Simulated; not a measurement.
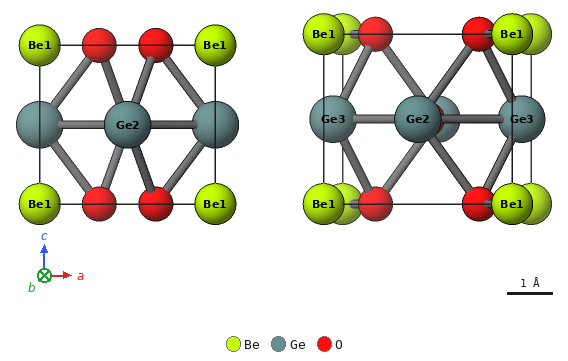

Two geometries of a crystal of BeGe₂O₃ (built on the LaAl2Cu3-65 type type), drawn at one scale. One is the start of a relaxation, the other its converged end. A ball-and-stick model of the cell of the calculation, seen along the b axis.

Computed with DFT, PBEsol, plane waves, PAW. Set-up: plane-wave cutoff 420 eV; k-point mesh 6 × 6 × 6; occupations fermi dirac; smearing width 0.03 eV; no spin polarisation; cell and atoms relaxed; force threshold 0.01 eV/Å; at most 120 steps.

**Which one is relaxed?**

The right one is the relaxed one. After 16 accepted moves (19 points after the start) the energy has fallen by 8.351 eV per cell of the calculation. Largest force component: 1.7 eV/Å at the start, 0.00095 eV/Å at the end. The pressure goes from 15.13 to 0.01 GPa. At 3 points the geometry stayed and the basis and grid were re-selected for the new cell (energy shift of 0.171 eV per cell of the calculation at most each time). The largest moves relative to the cell, 1.07 Å, are those of O atoms. Ge and Be stay in place. The volume changes by +21.9 %, with a = b 4.466 → 4.582 Å (+2.6 %), c 3.546 → 3.796 Å (+7.0 %), γ 118.5° → 107.9°. Near-neighbour distances that change, for instance: Be–O 2.601 → 1.438 Å, Ge–Ge 2.285 → 2.697 Å, Ge–O 2.217 → 2.365 Å, Ge–O 2.233 → 2.291 Å. New near contacts form, among them: Be–O (2.60 → 1.44 Å). Among the angles between lasting bonds that change: Ge–O–Ge 61.5° → 72.1°, Ge–O–Ge 118.5° → 107.9°, Ge–Ge–O 120.8° → 126.1°. The space group stays Cmmm (No. 65).

The PBEsol relaxation behind this (6 atoms in its input) took 29 s (wall time) on 2 threads of Intel Xeon 6975P-C (Granite Rapids), with a peak memory of 0.47 GiB. Launch command: `dft run input.yaml --threads 2 --pin off --max-ram 2211MiB --backend cpu --events-out ev --progress --plain --runs-dir out`. The host was shared, and the program was a development build.
